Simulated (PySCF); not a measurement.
Atomic calculation, with input and output: Mg²⁺

System: Mg²⁺, configuration 1s2 2s2 2p6, multiplicity 1.
Method: unrestricted HF, aug-cc-pVDZ, non-relativistic, point nucleus (PySCF).

Input:
```python
from pyscf import gto, scf, dft, mp, cc
import basis_set_exchange as bse
mol = gto.M(atom="Mg 0 0 0", charge=2, spin=0, symmetry="D2h",
            basis=gto.basis.parse(bse.get_basis("aug-cc-pVDZ", elements=["Mg"], fmt="nwchem", header=False)))
mf = scf.UHF(mol)
mf.irrep_nelec = {'Ag': (2, 2), 'B1u': (1, 1), 'B2u': (1, 1), 'B3u': (1, 1)}
mf.kernel()
```

The script is an equivalent of what the driver set up; the driver computed the properties (radii, ⟨L²⟩, response) afterwards. It also set what the script leaves out: max_cycle = 50, level_shift = 0.1, guess = 1e. It held the occupations shell by shell, which the script's counts by irreducible representation don't always enforce.

Launched within a batch (the task file carries these settings):
```bash
OMP_NUM_THREADS=1 python <driver script> TASK.json OUT
```

The program's output (extracts):
```
damping factor = 0
level_shift factor = 0.1
DIIS = <class 'pyscf.scf.diis.CDIIS'>
diis_start_cycle = 1
diis_space = 10
diis_damp = 0
SCF conv_tol = 1e-09
SCF conv_tol_grad = None
number electrons alpha = 5  beta = 5
irrep_nelec {'Ag': (2, 2), 'B1g': (0, 0), 'B2g': (0, 0), 'B3g': (0, 0), 'B1u': (1, 1), 'B2u': (1, 1), 'B3u': (1, 1)}
alpha HOMO (B1u) = -2.87126622077922  LUMO (Ag) = -0.441179413961886
  HOMO = -2.87126622078  LUMO = -0.441179413962  gap/eV = 66.12603
cycle= 1 E= -198.819111580486  delta_E= -0.318  |g|= 0.12  |ddm|= 1.68
alpha HOMO (B1u) = -2.98537880858  LUMO (Ag) = -0.438489521277229
  HOMO = -2.98537880858  LUMO = -0.438489521277  gap/eV = 69.30439
cycle= 2 E= -198.824191896718  delta_E= -0.00508  |g|= 0.0115  |ddm|= 0.187
alpha HOMO (B1u) = -3.01140739478405  LUMO (Ag) = -0.440327456636797
  HOMO = -3.01140739478  LUMO = -0.440327456637  gap/eV = 69.96265
cycle= 3 E= -198.824238692528  delta_E= -4.68e-05  |g|= 0.000423  |ddm|= 0.0159
alpha HOMO (B1u) = -3.01146305799758  LUMO (Ag) = -0.440353079958221
  HOMO = -3.011463058  LUMO = -0.440353079958  gap/eV = 69.96347
cycle= 4 E= -198.824238762156  delta_E= -6.96e-08  |g|= 2.14e-05  |ddm|= 0.000336
alpha HOMO (B3u) = -3.01146145604966  LUMO (Ag) = -0.44035245443121
  HOMO = -3.01146145605  LUMO = -0.440352454431  gap/eV = 69.96344
cycle= 5 E= -198.824238762344  delta_E= -1.89e-10  |g|= 1.07e-06  |ddm|= 2.06e-05
converged SCF energy = -198.824238762344  <S^2> = -1.7763568e-15  2S+1 = 1
```

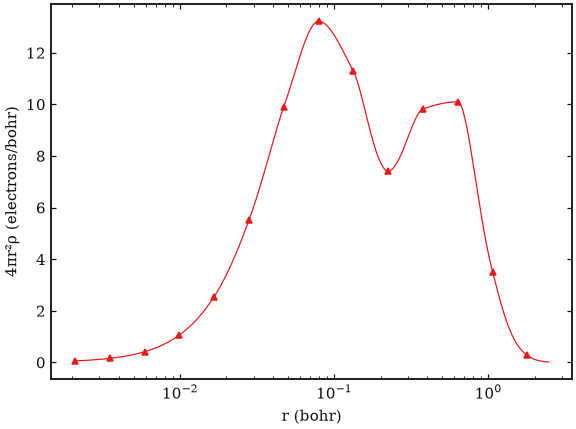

Fig. 1: Spherically averaged radial density 4πr²ρ of the mean field; markers are the stored points, which are sparse, and the line is a monotone interpolation between them. The largest stored value is 13.2 electrons/bohr at r = 0.079 bohr. Root-mean-square radii of the shells: 1s 0.152, 2s 0.755, 2p 0.769 bohr.

Summary:

- outcome: converged
- total energy: −198.824239 hartree
- kinetic energy: 198.698077 hartree
- −E/T (1 by the virial theorem at the basis-set limit): 1.0006
- SCF iterations: 5
- hardware: 1 thread of Arm Neoverse V2, 23 GiB of memory available, shared host

Remarks:

Limits: level shift left on, which raises the virtual orbital energies.

Time and hardware: the PySCF run behind this took 0.04 s (wall time) on one thread of Arm Neoverse V2. The machine was shared with other jobs, which can slow a run. Work shared with other runs, such as the integrals, isn't counted.
